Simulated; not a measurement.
**C4H9N (cyclobutylamine) at HF/def2-SVP**

What is the electronic atomisation energy of C4H9N (cyclobutylamine) at HF/def2-SVP? 

Program for the calculation: unnamed code.

34 further runs of the same task are left out: 34 set aside as unsound or not needed. Runs told in other sessions of the task aren't counted.

## Step 1: The molecule

C4H9N: 14 atoms, total charge 0, spin state singlet. As SMILES, `NC1CCC1`. The coordinates come from a PBE0-D4/def2-TZVP relaxation. This is one conformer, not always the lowest.

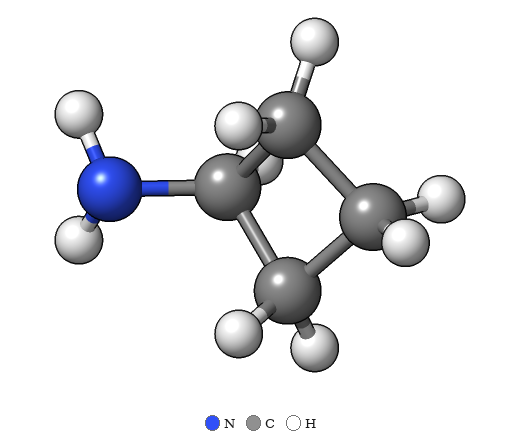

Viewed from a chosen angle; nitrogen blue, carbon grey, hydrogen white.

## Step 2: A single-point energy at HF/def2-SVP

Contents of run.yaml:

```yaml
crystal:
  periodic: [false, false, false]
  atoms:
    - symbol: "N"
      position_ang: [-1.210760, 0.379800, 1.437880]
    - symbol: C
      position_ang: [-0.595880, -0.218410, 0.273490]
    - symbol: C
      position_ang: [0.882920, -0.619240, 0.398220]
    - symbol: C
      position_ang: [1.095800, -0.094430, -1.034250]
    - symbol: C
      position_ang: [-0.192190, 0.733180, -0.864300]
    - symbol: H
      position_ang: [-2.139910, 0.717190, 1.212490]
    - symbol: H
      position_ang: [-1.323230, -0.310580, 2.171820]
    - symbol: H
      position_ang: [-1.165090, -1.062820, -0.146330]
    - symbol: H
      position_ang: [1.120740, -1.662550, 0.613560]
    - symbol: H
      position_ang: [1.373900, 0.023910, 1.132330]
    - symbol: H
      position_ang: [0.973650, -0.885210, -1.777340]
    - symbol: H
      position_ang: [2.020620, 0.442300, -1.246860]
    - symbol: H
      position_ang: [-0.864700, 0.835020, -1.717980]
    - symbol: H
      position_ang: [0.024130, 1.721840, -0.452720]
basis:
  gaussian:
    orbitals: def2-SVP
total_charge: 0
hamiltonian:
  xc: hf
accuracy: high
output: {orbitals: {seedname: orbitals}}
```

Launch:

```
$ dft run run.yaml --threads 1 --pin off --max-ram 3480MiB --events-out events.jsonl --progress --plain --runs-dir runs
```

The program printed:

```text
Warning: RAYON_NUM_THREADS=1 ignored (pool sized by the plan → 1); use --threads N
Functional definition: HF
  name "HF"
  exchange = exact_x
  correlation = 0
2931 factors; integrals over basis functions are off by at most 3.5e-9 eV
mean field evaluation 1: about -5737.4783 eV, gradient 3.5e1 eV
mean field evaluation 2: about -5737.4845 eV, gradient 3.5e1 eV
mean field evaluation 4: about -5740.7719 eV, gradient 3.7e0 eV
mean field evaluation 8: about -5740.8139 eV, gradient 1.1e-4 eV
mean field -5740.81387990 eV, -210.9710188229 hartree, gradient 7.9e-8 eV, S^2 0.000000; 0 other end points of the search recorded, 0 dependent functions left out
reference -5740.81387990 eV, -210.9710188229 hartree; 20, 20 occupied and 95, 95 virtual orbitals, 2931 factors
Total energy: -5740.81387990 eV, -210.9710188229 hartree
```

Run time: 2.9 s. Hardware: 1 thread of AMD EPYC 9R45 (Zen 5), shared host; peak memory 0.44 GiB.

## Step 3: The C atom, same level

Contents of input.yaml:

```yaml
crystal:
  periodic: [false, false, false]
  atoms:
    - symbol: C
      position_ang: [0.000000, 0.000000, 0.000000]
basis:
  gaussian:
    orbitals: def2-SVP
magnetization:
  spin_polarized: true
  initial_magnetization: 2
accuracy: high
hamiltonian:
  xc: hf
```

Run the same way, it converges to -37.64523 Eh (log not shown).

## Step 4: The H atom, same level

Contents of molecule.yaml:

```yaml
basis:
  gaussian: {orbitals: def2-SVP}
crystal:
  periodic: [false, false, false]
  atoms:
    - symbol: H
      position_ang: [0.000000, 0.000000, 0.000000]
magnetization: {spin_polarized: true, initial_magnetization: 1}
hamiltonian: {xc: hf}
accuracy: high
```

Launch:

```
$ dft run molecule.yaml --threads 1 --pin off --max-ram 3480MiB --events-out events.jsonl --progress --plain --runs-dir runs
```

The program printed:

```text
Warning: RAYON_NUM_THREADS=1 ignored (pool sized by the plan → 1); use --threads N
Functional definition: HF
  name "HF"
  exchange = exact_x
  correlation = 0
15 factors; integrals over basis functions are off by at most 8.9e-10 eV
mean field evaluation 1: about -13.5522 eV, gradient 1.6e0 eV
mean field evaluation 2: about -13.5522 eV, gradient 1.6e0 eV
mean field evaluation 4: about -13.5861 eV, gradient 1.4e-4 eV
mean field evaluation 8: about -13.5861 eV, gradient 4.4e-14 eV
mean field -13.58605754 eV, -0.4992784057 hartree, gradient 4.2e-10 eV, S^2 0.750000; 0 other end points of the search recorded, 0 dependent functions left out
reference -13.58605754 eV, -0.4992784057 hartree; 1, 0 occupied and 4, 5 virtual orbitals, 15 factors
Total energy: -13.58605754 eV, -0.4992784057 hartree
```

It took 0.04 s on 1 thread of AMD EPYC 9R45 (Zen 5), shared host.

## Step 5: The N atom

Contents of input.yaml:

```yaml
crystal:
  periodic: [false, false, false]
  atoms:
    - {symbol: N, position_ang: [0.000000, 0.000000, 0.000000]}
basis:
  gaussian:
    orbitals: def2-SVP
magnetization:
  spin_polarized: true
  initial_magnetization: 3
hamiltonian:
  xc: hf
accuracy: high
```

Run the same way, it converges to -54.33653 Eh (log not shown).

## Step 6: Results

Level: HF/def2-SVP.

```
                     quantity          value
       molecule: total energy  -210.97102 Eh
        molecule: HOMO energy      -10.32 eV
        molecule: LUMO energy        4.82 eV
      molecule: HOMO–LUMO gap       15.14 eV
         C atom: total energy   -37.64523 Eh
                 C atom: ⟨S²⟩          2.007
         H atom: total energy    -0.49928 Eh
                 H atom: ⟨S²⟩          0.750
         N atom: total energy   -54.33653 Eh
                 N atom: ⟨S²⟩          3.757
electronic atomisation energy      42.451 eV
```

Taking the molecule apart into free atoms costs 42.45 eV (4096 kJ/mol), before zero-point energy and without spin-orbit coupling. Hartree–Fock lacks the correlation of the bonding pairs, which as a rule makes this value much too low; in minimal bases other errors can mask that.
